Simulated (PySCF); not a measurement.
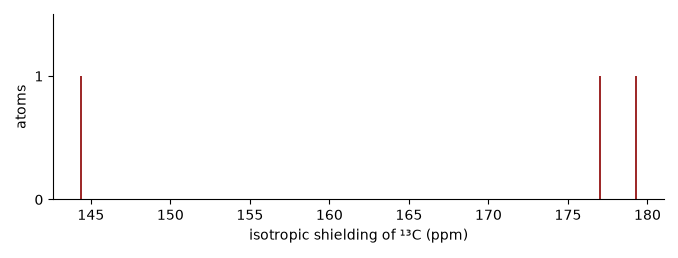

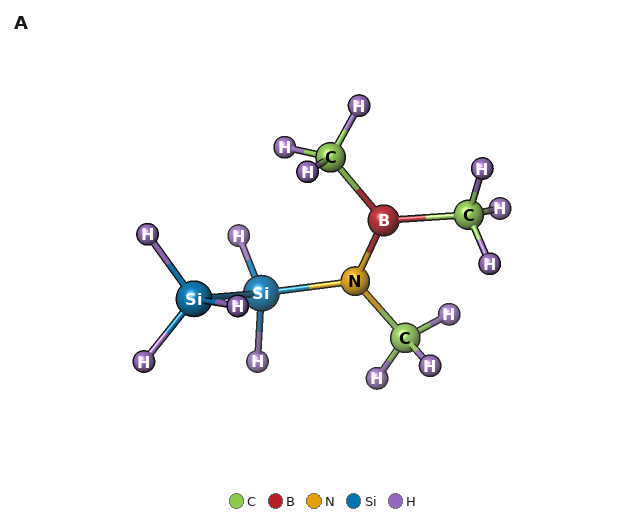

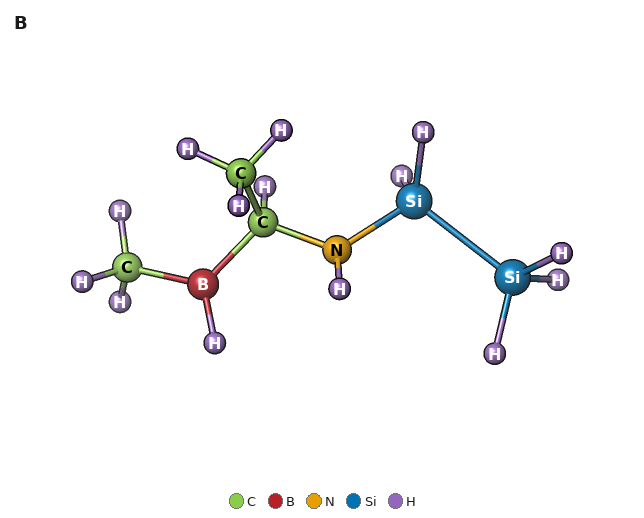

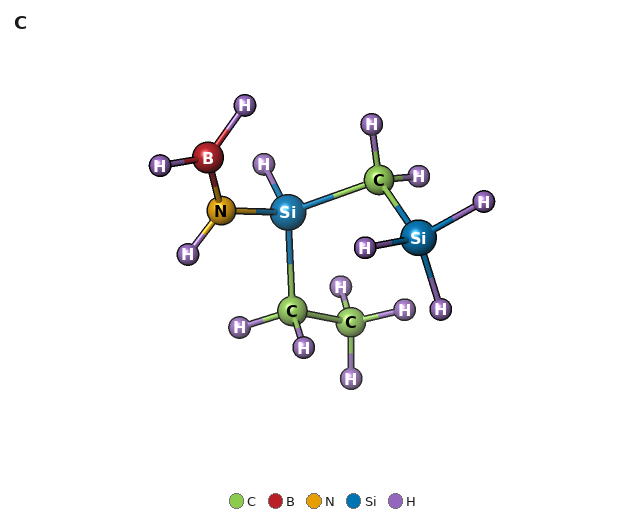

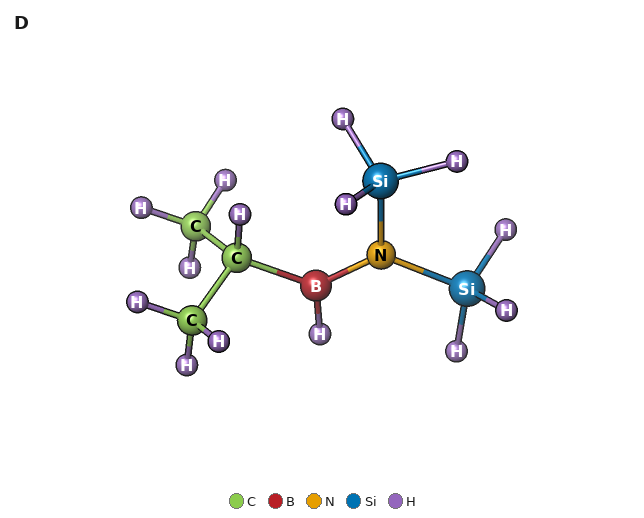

The sticks are computed shieldings of one of the molecules, for one fixed geometry (GFN2-xTB) with near-equal lines merged to their mean. Low shielding means a high chemical shift. Method: GIAO PBE0/pcSseg-1 NMR shielding, non-relativistic, gas phase (PySCF 2.14.0).

Question: Match the spectrum to a structure.

Answer: A, `CB(C)N(C)[SiH2][SiH3]`. Its 3 C atoms give lines at 144.4, 177.0, 179.3 ppm.

The geometry is semi-empirical. Around B, Si such bond lengths and angles can be off by a tenth of an ångström or more and by several degrees, and values that hang on the shape move with them.

Cost: 4 timed runs behind this (PBE0/pcSseg-1 NMR shielding; inputs of 21 atoms) took 59 to 80 s of wall time each, on one thread of Arm Neoverse N1. The hosts were shared with other jobs, which can slow a run.
